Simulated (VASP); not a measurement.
**Run report: HfIn$_{4}$SiO$_{6}$, geometry relaxation (part 1 of 6)**

HfIn$_{4}$SiO$_{6}$ (Cm, 12 atoms in the cell), computed with Kohn-Sham DFT of a periodic cell, BLYP, VASP PAW PBE potentials, recommended (VASP 6.6.1).

The structure was built on a prototype by a generator; it need not be a known phase. The run did not end well. It belongs to a series of runs on one base structure; here: xc = BLYP.

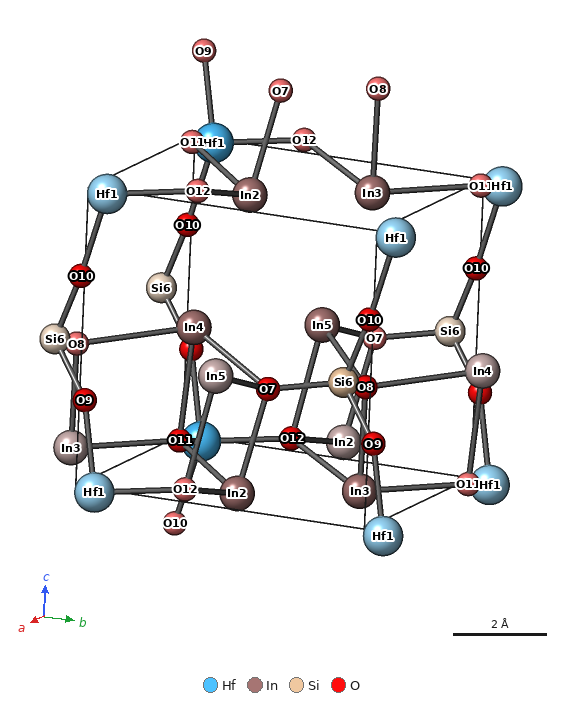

*The starting structure (ball-and-stick view of the cell of the calculation, seen slightly off an axis; neighbours outside the cell are drawn fainter; atoms are numbered from 1 in the order of the input).*

## INCAR
```
SYSTEM = HfIn4SiO6
AGGAC = 1.0
AGGAX = 1.0
ALDAC = 0.0
ALDAX = 1.0
ALGO = Fast
EDIFF = 1E-6
EDIFFG = -0.02
ENCUT = 600
GGA = B5
IBRION = 2
ISIF = 3
ISMEAR = -1
KPAR = 4
LASPH = .TRUE.
LCHARG = .FALSE.
LREAL = .FALSE.
LWAVE = .FALSE.
NELM = 100
NSW = 60
PREC = Accurate
SIGMA = 0.05
```

## KPOINTS
```
k-points
0
G
  5 5 4
  0 0 0
```

## POSCAR
```
HfIn4SiO6
1.0
    3.2302300000     -5.5776800000     -0.0247000000
    3.2302300000      5.5776800000     -0.0247000000
   -1.4906800000      0.0000000000      6.3203000000
Hf In Si O
1 4 1 6
Direct
    0.1017800000      0.1017800000      0.0091200000
    0.7922200000      0.4820400000      0.0081800000
    0.4820400000      0.7922200000      0.0081800000
    0.5447200000      0.2198300000      0.4839800000
    0.2198300000      0.5447200000      0.4839800000
    0.8543300000      0.8543300000      0.4452300000
    0.8350000000      0.5882200000      0.3810400000
    0.5882200000      0.8350000000      0.3810400000
    0.0289900000      0.0289900000      0.2950000000
    0.9792000000      0.9792000000      0.6955500000
    0.4285200000      0.1451400000      0.0743500000
    0.1451400000      0.4285200000      0.0743500000
```

Hardware: 4 threads of Intel Xeon (Sapphire Rapids), 192 GiB of memory available, shared host.

Run as:
```bash
cat potpaw_PBE.64/Hf_pv/POTCAR potpaw_PBE.64/In_d/POTCAR potpaw_PBE.64/Si/POTCAR potpaw_PBE.64/O/POTCAR > POTCAR
mpirun -np 4 vasp_std > vasp.out
```

## OSZICAR
```
N       E                     dE             d eps       ncg     rms          rms(c)
DAV:   1     0.142448918780E+04    0.14245E+04   -0.50810E+04  4026   0.219E+03
DAV:   2     0.226571171854E+03   -0.11979E+04   -0.11549E+04  4266   0.604E+02
DAV:   3    -0.616153823622E+02   -0.28819E+03   -0.27907E+03  4889   0.267E+02
DAV:   4    -0.884681116193E+02   -0.26853E+02   -0.26623E+02  5268   0.826E+01
DAV:   5    -0.893655551249E+02   -0.89744E+00   -0.89517E+00  5116   0.146E+01    0.574E+01
RMM:   6    -0.725668238434E+02    0.16799E+02   -0.72952E+01  4379   0.273E+01    0.398E+01
RMM:   7    -0.729591809878E+02   -0.39236E+00   -0.12874E+01  5517   0.152E+01    0.266E+01
RMM:   8    -0.728986961374E+02    0.60485E-01   -0.33132E+00  4660   0.717E+00    0.253E+00
RMM:   9    -0.728163280006E+02    0.82368E-01   -0.59172E-01  5483   0.357E+00    0.146E+00
RMM:  10    -0.728351529963E+02   -0.18825E-01   -0.37142E-01  4846   0.180E+00    0.116E+00
RMM:  11    -0.728227300170E+02    0.12423E-01   -0.56202E-02  5136   0.101E+00    0.400E-01
RMM:  12    -0.728239626256E+02   -0.12326E-02   -0.17743E-02  5930   0.468E-01    0.248E-01
RMM:  13    -0.728240256913E+02   -0.63066E-04   -0.30216E-03  5533   0.198E-01    0.103E-01
RMM:  14    -0.728240466327E+02   -0.20941E-04   -0.74012E-04  4909   0.103E-01    0.661E-02
RMM:  15    -0.728240445391E+02    0.20936E-05   -0.19713E-04  5855   0.503E-02    0.950E-02
RMM:  16    -0.728240465277E+02   -0.19886E-05   -0.44483E-05  4778   0.208E-02    0.897E-02
RMM:  17    -0.728240502205E+02   -0.36928E-05   -0.11839E-05  3843   0.138E-02    0.101E-01
RMM:  18    -0.728240375111E+02    0.12709E-04   -0.72824E-05  5361   0.353E-02    0.308E-02
RMM:  19    -0.728240380151E+02   -0.50402E-06   -0.74758E-06  3594   0.109E-02
   1 F= -.72824038E+02 E0= -.72824026E+02  d E =-.728240E+02
       N       E                     dE             d eps       ncg     rms          rms(c)
DAV:   1    -0.750631795977E+02   -0.22391E+01   -0.57963E+01  5524   0.657E+01    0.133E+01
RMM:   2    -0.730831781387E+02    0.19800E+01   -0.69042E+00  4203   0.170E+01    0.384E+00
RMM:   3    -0.728928017279E+02    0.19038E+00   -0.10928E+00  5377   0.688E+00    0.169E+00
RMM:   4    -0.728737185196E+02    0.19083E-01   -0.20539E-01  5206   0.249E+00    0.104E+00
RMM:   5    -0.728746722311E+02   -0.95371E-03   -0.64991E-02  5374   0.132E+00    0.653E-01
RMM:   6    -0.728748015972E+02   -0.12937E-03   -0.14775E-02  5351   0.764E-01    0.330E-01
RMM:   7    -0.728749518057E+02   -0.15021E-03   -0.58830E-03  4741   0.524E-01    0.101E-01
RMM:   8    -0.728753237757E+02   -0.37197E-03   -0.49946E-03  6165   0.302E-01    0.161E-01
RMM:   9    -0.728753440115E+02   -0.20236E-04   -0.19978E-04  5331   0.721E-02    0.179E-01
RMM:  10    -0.728753486806E+02   -0.46691E-05   -0.68752E-05  5327   0.417E-02    0.224E-01
RMM:  11    -0.728753501232E+02   -0.14426E-05   -0.12184E-05  4480   0.155E-02    0.230E-01
RMM:  12    -0.728753551499E+02   -0.50267E-05   -0.12695E-05  4087   0.158E-02    0.251E-01
RMM:  13    -0.728753605675E+02   -0.54175E-05   -0.12205E-05  3788   0.159E-02    0.228E-01
RMM:  14    -0.728754164314E+02   -0.55864E-04   -0.27680E-04  6018   0.499E-02    0.192E-01
RMM:  15    -0.728753680499E+02    0.48381E-04   -0.51875E-05  5422   0.300E-02    0.187E-01
RMM:  16    -0.728753571547E+02    0.10895E-04   -0.31590E-05  4369   0.177E-02    0.189E-01
RMM:  17    -0.728753511985E+02    0.59562E-05   -0.70007E-06  3616   0.109E-02    0.173E-01
RMM:  18    -0.728753497120E+02    0.14864E-05   -0.33314E-05  5267   0.211E-02    0.174E-01
RMM:  19    -0.728753472645E+02    0.24475E-05   -0.28612E-06  2869   0.843E-03    0.158E-01
RMM:  20    -0.728753422942E+02    0.49704E-05   -0.32516E-06  2860   0.883E-03    0.122E-01
RMM:  21    -0.728753383975E+02    0.38967E-05   -0.53224E-06  3204   0.107E-02    0.812E-02
RMM:  22    -0.728753381518E+02    0.24565E-06   -0.10296E-06  2343   0.599E-03
   2 F= -.72875338E+02 E0= -.72875334E+02  d E =-.513001E-01
       N       E                     dE             d eps       ncg     rms          rms(c)
DAV:   1    -0.731271164552E+02   -0.25178E+00   -0.58990E+00  5423   0.197E+01    0.435E+00
RMM:   2    -0.729089824727E+02    0.21813E+00   -0.79798E-01  4218   0.565E+00    0.118E+00
RMM:   3    -0.728908396175E+02    0.18143E-01   -0.11516E-01  5389   0.205E+00    0.413E-01
RMM:   4    -0.728894334678E+02    0.14061E-02   -0.24337E-02  5195   0.744E-01    0.302E-01
RMM:   5    -0.728898768122E+02   -0.44334E-03   -0.73847E-03  6064   0.435E-01    0.297E-01
RMM:   6    -0.728899101566E+02   -0.33344E-04   -0.81381E-04  5677   0.123E-01    0.248E-01
RMM:   7    -0.728898930423E+02    0.17114E-04   -0.27823E-04  4184   0.918E-02    0.600E-02
RMM:   8    -0.728898817265E+02    0.11316E-04   -0.12727E-04  5472   0.699E-02    0.270E-02
RMM:   9    -0.728898836704E+02   -0.19439E-05   -0.35550E-05  4683   0.282E-02    0.137E-02
RMM:  10    -0.728898844010E+02   -0.73057E-06   -0.85114E-06  3703   0.141E-02
   3 F= -.72889884E+02 E0= -.72889878E+02  d E =-.658464E-01
       N       E                     dE             d eps       ncg     rms          rms(c)
DAV:   1    -0.730394728216E+02   -0.14959E+00   -0.15253E+01  4090   0.243E+01    0.352E+00
RMM:   2    -0.729305883677E+02    0.10888E+00   -0.64421E-01  4325   0.548E+00    0.150E+00
RMM:   3    -0.729204188056E+02    0.10170E-01   -0.18185E-01  5430   0.281E+00    0.704E-01
RMM:   4    -0.729184253201E+02    0.19935E-02   -0.25216E-02  4469   0.810E-01    0.358E-01
RMM:   5    -0.729182309380E+02    0.19438E-03   -0.49106E-03  5407   0.420E-01    0.282E-01
RMM:   6    -0.729184053341E+02   -0.17440E-03   -0.20215E-03  5104   0.247E-01    0.180E-01
RMM:   7    -0.729183259081E+02    0.79426E-04   -0.11093E-03  5320   0.155E-01    0.536E-02
RMM:   8    -0.729183246559E+02    0.12522E-05   -0.14804E-04  5256   0.702E-02    0.380E-02
RMM:   9    -0.729183268269E+02   -0.21711E-05   -0.51518E-05  5601   0.295E-02    0.234E-02
RMM:  10    -0.729183273005E+02   -0.47352E-06   -0.71610E-06  3603   0.119E-02
   4 F= -.72918327E+02 E0= -.72918324E+02  d E =-.284429E-01
       N       E                     dE             d eps       ncg     rms          rms(c)
DAV:   1    -0.729217948588E+02   -0.34680E-02   -0.35895E-01  4476   0.370E+00    0.560E-01
RMM:   2    -0.729191783103E+02    0.26165E-02   -0.16135E-02  4413   0.852E-01    0.241E-01
RMM:   3    -0.729189488154E+02    0.22949E-03   -0.41147E-03  5319   0.418E-01    0.110E-01
RMM:   4    -0.729188981075E+02    0.50708E-04   -0.61703E-04  4590   0.125E-01    0.526E-02
RMM:   5    -0.729188932754E+02    0.48321E-05   -0.10628E-04  5348   0.564E-02    0.443E-02
RMM:   6    -0.729188947901E+02   -0.15147E-05   -0.38683E-05  4948   0.343E-02    0.269E-02
RMM:   7    -0.729188927508E+02    0.20393E-05   -0.27766E-05  4619   0.236E-02    0.832E-03
RMM:   8    -0.729188925943E+02    0.15652E-06   -0.40556E-06  3346   0.121E-02
   5 F= -.72918893E+02 E0= -.72918889E+02  d E =-.290082E-01
       N       E                     dE             d eps       ncg     rms          rms(c)
DAV:   1    -0.730463391244E+02   -0.12745E+00   -0.86024E+00  4056   0.181E+01    0.233E+00
RMM:   2    -0.729620382882E+02    0.84301E-01   -0.36694E-01  4530   0.442E+00    0.109E+00
RMM:   3    -0.729438574522E+02    0.18181E-01   -0.12173E-01  4978   0.212E+00    0.567E-01
RMM:   4    -0.729420594696E+02    0.17980E-02   -0.23818E-02  4853   0.854E-01    0.276E-01
RMM:   5    -0.729417869744E+02    0.27250E-03   -0.57943E-03  5153   0.479E-01    0.157E-01
RMM:   6    -0.729420255669E+02   -0.23859E-03   -0.35460E-03  6005   0.293E-01    0.164E-01
RMM:   7    -0.729420414483E+02   -0.15881E-04   -0.31055E-04  5707   0.803E-02    0.133E-01
RMM:   8    -0.729420219319E+02    0.19516E-04   -0.86515E-05  5099   0.453E-02    0.681E-02
RMM:   9    -0.729420244720E+02   -0.25401E-05   -0.38657E-05  4854   0.325E-02    0.137E-02
RMM:  10    -0.729420237142E+02    0.75779E-06   -0.16864E-05  4601   0.204E-02    0.106E-02
RMM:  11    -0.729420236256E+02    0.88623E-07   -0.27466E-06  2567   0.111E-02
   6 F= -.72942024E+02 E0= -.72942021E+02  d E =-.231310E-01
       N       E                     dE             d eps       ncg     rms          rms(c)
DAV:   1    -0.730591706544E+02   -0.11715E+00   -0.90665E+00  4046   0.185E+01    0.239E+00
RMM:   2    -0.729710829818E+02    0.88088E-01   -0.38474E-01  4549   0.451E+00    0.112E+00
RMM:   3    -0.729519417215E+02    0.19141E-01   -0.12730E-01  4973   0.216E+00    0.589E-01
RMM:   4    -0.729500197838E+02    0.19219E-02   -0.24770E-02  4871   0.870E-01    0.287E-01
RMM:   5    -0.729497244505E+02    0.29533E-03   -0.60030E-03  5137   0.487E-01    0.160E-01
RMM:   6    -0.729499741979E+02   -0.24975E-03   -0.37085E-03  5996   0.299E-01    0.167E-01
RMM:   7    -0.729499909979E+02   -0.16800E-04   -0.32115E-04  5717   0.820E-02    0.135E-01
RMM:   8    -0.729499707710E+02    0.20227E-04   -0.90243E-05  5097   0.462E-02    0.686E-02
RMM:   9    -0.729499733964E+02   -0.26254E-05   -0.39541E-05  4836   0.330E-02    0.140E-02
RMM:  10    -0.729499726719E+02    0.72447E-06   -0.17989E-05  4669   0.208E-02    0.107E-02
RMM:  11    -0.729499725854E+02    0.86528E-07   -0.27741E-06  2581   0.109E-02
   7 F= -.72949973E+02 E0= -.72949971E+02  d E =-.310800E-01
       N       E                     dE             d eps       ncg     rms          rms(c)
DAV:   1    -0.730588307300E+02   -0.10886E+00   -0.10941E+01  4601   0.191E+01    0.259E+00
RMM:   2    -0.729803760527E+02    0.78455E-01   -0.38131E-01  4698   0.449E+00    0.121E+00
RMM:   3    -0.729631988997E+02    0.17177E-01   -0.13195E-01  4997   0.217E+00    0.502E-01
RMM:   4    -0.729618757186E+02    0.13232E-02   -0.28795E-02  5143   0.900E-01    0.266E-01
RMM:   5    -0.729618199976E+02    0.55721E-04   -0.59072E-03  5755   0.405E-01    0.206E-01
RMM:   6    -0.729618622676E+02   -0.42270E-04   -0.13029E-03  5210   0.178E-01    0.118E-01
RMM:   7    -0.729618403129E+02    0.21955E-04   -0.53367E-04  5416   0.101E-01    0.464E-02
RMM:   8    -0.729618353423E+02    0.49706E-05   -0.12000E-04  5144   0.663E-02    0.335E-02
RMM:   9    -0.729618361887E+02   -0.84643E-06   -0.37425E-05  4993   0.252E-02    0.221E-02
RMM:  10    -0.729618356393E+02    0.54945E-06   -0.76376E-06  4025   0.161E-02
   8 F= -.72961836E+02 E0= -.72961834E+02  d E =-.118631E-01
       N       E                     dE             d eps       ncg     rms          rms(c)
DAV:   1    -0.729620452294E+02   -0.20904E-03   -0.21370E-02  5371   0.828E-01    0.117E-01
RMM:   2    -0.729618863037E+02    0.15893E-03   -0.77950E-04  4804   0.201E-01    0.540E-02
RMM:   3    -0.729618533036E+02    0.33000E-04   -0.24000E-04  4988   0.904E-02    0.232E-02
RMM:   4    -0.729618514965E+02    0.18071E-05   -0.55146E-05  4971   0.399E-02    0.113E-02
RMM:   5    -0.729618519325E+02   -0.43602E-06   -0.10962E-05  4232   0.188E-02    0.857E-03
RMM:   6    -0.729618524256E+02   -0.49306E-06   -0.26133E-06  2535   0.933E-03
   9 F= -.72961852E+02 E0= -.72961851E+02  d E =-.118798E-01
       N       E                     dE             d eps       ncg     rms          rms(c)
DAV:   1    -0.730437964298E+02   -0.81944E-01   -0.87496E+00  4828   0.163E+01    0.221E+00
RMM:   2    -0.729854752036E+02    0.58321E-01   -0.25141E-01  4565   0.375E+00    0.946E-01
RMM:   3    -0.729752436453E+02    0.10232E-01   -0.90790E-02  5189   0.186E+00    0.353E-01
RMM:   4    -0.729744051622E+02    0.83848E-03   -0.22700E-02  5239   0.843E-01    0.221E-01
RMM:   5    -0.729743928425E+02    0.12320E-04   -0.40484E-03  6002   0.313E-01    0.228E-01
RMM:   6    -0.729744090583E+02   -0.16216E-04   -0.58318E-04  5860   0.100E-01    0.174E-01
RMM:   7    -0.729743961364E+02    0.12922E-04   -0.22203E-04  4654   0.703E-02    0.308E-02
RMM:   8    -0.729743786243E+02    0.17512E-04   -0.82901E-05  5267   0.541E-02    0.116E-02
RMM:   9    -0.729743805893E+02   -0.19651E-05   -0.28276E-05  4948   0.226E-02    0.175E-02
RMM:  10    -0.729743808598E+02   -0.27047E-06   -0.49107E-06  3270   0.124E-02
  10 F= -.72974381E+02 E0= -.72974380E+02  d E =-.125284E-01
       N       E                     dE             d eps       ncg     rms          rms(c)
DAV:   1    -0.730019165925E+02   -0.27536E-01   -0.31763E+00  4818   0.974E+00    0.133E+00
RMM:   2    -0.729808610701E+02    0.21056E-01   -0.92394E-02  4580   0.227E+00    0.568E-01
RMM:   3    -0.729772184447E+02    0.36426E-02   -0.32693E-02  5176   0.111E+00    0.215E-01
RMM:   4    -0.729769079155E+02    0.31053E-03   -0.83597E-03  5270   0.510E-01    0.135E-01
RMM:   5    -0.729768990175E+02    0.88980E-05   -0.14329E-03  5939   0.186E-01    0.138E-01
RMM:   6    -0.729769047304E+02   -0.57130E-05   -0.21661E-04  5832   0.608E-02    0.107E-01
RMM:   7    -0.729769000457E+02    0.46847E-05   -0.84550E-05  4591   0.433E-02    0.204E-02
RMM:   8    -0.729768924223E+02    0.76234E-05   -0.33385E-05  5136   0.335E-02    0.666E-03
RMM:   9    -0.729768932285E+02   -0.80621E-06   -0.11749E-05  4462   0.144E-02    0.102E-02
RMM:  10    -0.729768932366E+02   -0.80508E-08   -0.17276E-06  2361   0.822E-03
  11 F= -.72976893E+02 E0= -.72976892E+02  d E =-.150408E-01
       N       E                     dE             d eps       ncg     rms          rms(c)
DAV:   1    -0.730329201553E+02   -0.56027E-01   -0.11043E+01  4778   0.178E+01    0.185E+00
RMM:   2    -0.729966520695E+02    0.36268E-01   -0.29405E-01  4674   0.394E+00    0.819E-01
RMM:   3    -0.729892005587E+02    0.74515E-02   -0.90948E-02  5206   0.186E+00    0.369E-01
RMM:   4    -0.729889582385E+02    0.24232E-03   -0.20730E-02  5416   0.784E-01    0.259E-01
RMM:   5    -0.729889676467E+02   -0.94081E-05   -0.33529E-03  6071   0.270E-01    0.267E-01
RMM:   6    -0.729889769804E+02   -0.93338E-05   -0.43387E-04  5799   0.833E-02    0.169E-01
RMM:   7    -0.729889274085E+02    0.49572E-04   -0.28168E-04  4627   0.697E-02    0.615E-02
RMM:   8    -0.729889163180E+02    0.11091E-04   -0.59861E-05  5276   0.430E-02    0.220E-02
RMM:   9    -0.729889178428E+02   -0.15248E-05   -0.21309E-05  4833   0.186E-02    0.312E-02
RMM:  10    -0.729889178243E+02    0.18506E-07   -0.50658E-06  3160   0.108E-02
  12 F= -.72988918E+02 E0= -.72988917E+02  d E =-.120246E-01
       N       E                     dE             d eps       ncg     rms          rms(c)
DAV:   1    -0.730000689108E+02   -0.11151E-01   -0.24454E+00  4786   0.825E+00    0.840E-01
RMM:   2    -0.729923864232E+02    0.76825E-02   -0.65802E-02  4703   0.185E+00    0.369E-01
RMM:   3    -0.729908366522E+02    0.15498E-02   -0.19283E-02  5185   0.847E-01    0.181E-01
RMM:   4    -0.729907794535E+02    0.57199E-04   -0.45857E-03  5414   0.370E-01    0.130E-01
RMM:   5    -0.729907837654E+02   -0.43119E-05   -0.76487E-04  6067   0.130E-01    0.130E-01
RMM:   6    -0.729907846574E+02   -0.89200E-06   -0.97975E-05  5771   0.406E-02    0.718E-02
RMM:   7    -0.729907752196E+02    0.94378E-05   -0.52265E-05  4718   0.308E-02    0.214E-02
RMM:   8    -0.729907742439E+02    0.97575E-06   -0.11981E-05  4369   0.170E-02    0.130E-02
RMM:   9    -0.729907743943E+02   -0.15048E-06   -0.42066E-06  3032   0.996E-03
  13 F= -.72990774E+02 E0= -.72990773E+02  d E =-.138812E-01
       N       E                     dE             d eps       ncg     rms          rms(c)
DAV:   1    -0.729802626257E+02    0.10512E-01   -0.13544E+01  4034   0.177E+01    0.175E+00
RMM:   2    -0.729981965890E+02   -0.17934E-01   -0.37101E-01  5002   0.408E+00    0.850E-01
RMM:   3    -0.730002847521E+02   -0.20882E-02   -0.11449E-01  5496   0.190E+00    0.440E-01
RMM:   4    -0.730006157584E+02   -0.33101E-03   -0.13099E-02  5521   0.558E-01    0.358E-01
RMM:   5    -0.730004892911E+02    0.12647E-03   -0.28854E-03  5574   0.263E-01    0.144E-01
RMM:   6    -0.730004338536E+02    0.55438E-04   -0.55062E-04  5150   0.109E-01    0.495E-02
RMM:   7    -0.730004392538E+02   -0.54002E-05   -0.15720E-04  5962   0.551E-02    0.500E-02
RMM:   8    -0.730004399940E+02   -0.74022E-06   -0.23497E-05  4933   0.202E-02    0.248E-02
RMM:   9    -0.730004391689E+02    0.82510E-06   -0.74646E-06  3522   0.128E-02
  14 F= -.73000439E+02 E0= -.73000438E+02  d E =-.966477E-02
       N       E                     dE             d eps       ncg     rms          rms(c)
DAV:   1    -0.730001988154E+02    0.24118E-03   -0.29115E-01  4356   0.257E+00    0.259E-01
RMM:   2    -0.730005947627E+02   -0.39595E-03   -0.81277E-03  5009   0.601E-01    0.125E-01
RMM:   3    -0.730006495775E+02   -0.54815E-04   -0.25128E-03  5527   0.278E-01    0.650E-02
RMM:   4    -0.730006553051E+02   -0.57276E-05   -0.28744E-04  5354   0.820E-02    0.527E-02
RMM:   5    -0.730006513607E+02    0.39443E-05   -0.65852E-05  5536   0.403E-02    0.215E-02
RMM:   6    -0.730006503141E+02    0.10466E-05   -0.12819E-05  4459   0.162E-02    0.700E-03
```

Run time: the BLYP cell relaxation behind this (12 atoms in its input) was stopped at its time limit after 74 min of wall time on 4 MPI ranks of Intel Xeon Platinum 8488C (Sapphire Rapids). The machine was shared, so the time is rough.
